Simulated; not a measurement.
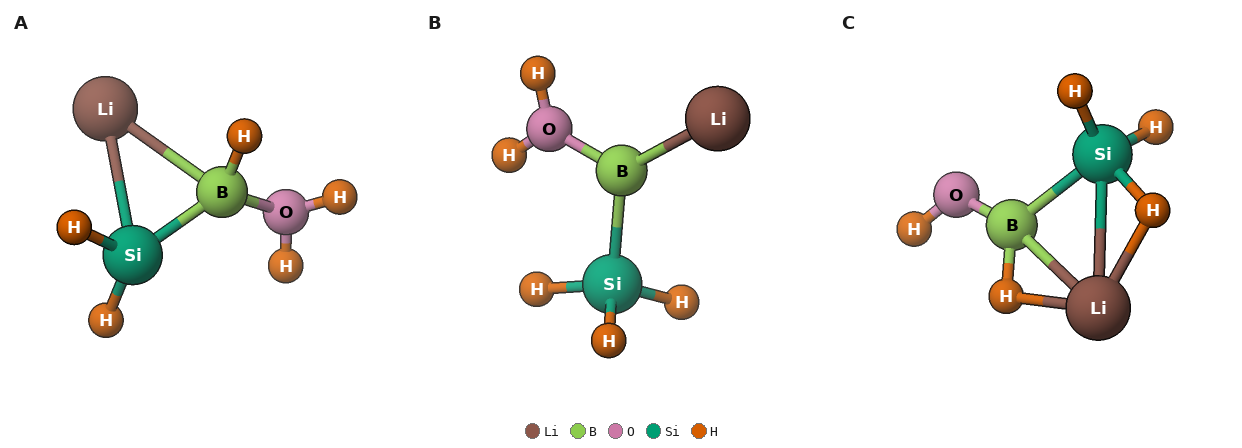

3 stationary structures of one formula. The species has charge +1 and is a spin singlet. Geometries: PBE0-D4/def2-TZVP. Electronic energies: B3LYP-D4/def2-TZVPP, without zero-point energy. No frequency run is at hand to confirm each as a minimum. Each is one conformer, not always the lowest.

### Which structure is the most stable?

C is lowest; A lies 2.123 eV above it, B lies 2.988 eV above it.

Timing: 3 timed runs behind this (B3LYP-D4/def2-TZVPP; inputs of 9 atoms) took 2.7 to 2.9 s of wall time each, on 2 threads of Arm Neoverse V1. The hosts were shared, and the program was a development build.
